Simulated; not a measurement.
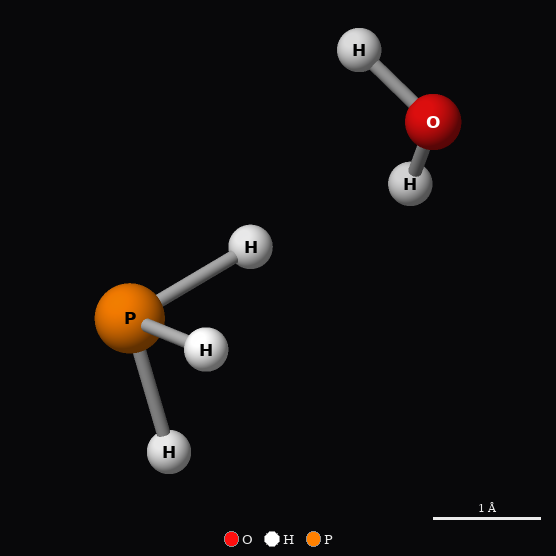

Rendered structure (ball-and-stick style).

The geometry was computed by an optimisation with PBE-D4/def2-SVP. No frequency run is at hand to confirm it as a minimum.

Question: What is the molecular formula?

Answer: H₅OP, 7 atoms: 5 hydrogen, 1 oxygen and 1 phosphorus. Judged by distances it falls into 2 fragments: H2O, PH3.

Question: Give the symmetry (Schoenflies symbol).

Answer: C1.

The calculation behind this (7 atoms in its input) took 12 s of wall time on 2 threads of Arm Neoverse V2. The host was shared, so the time is rough. The program was a development build.
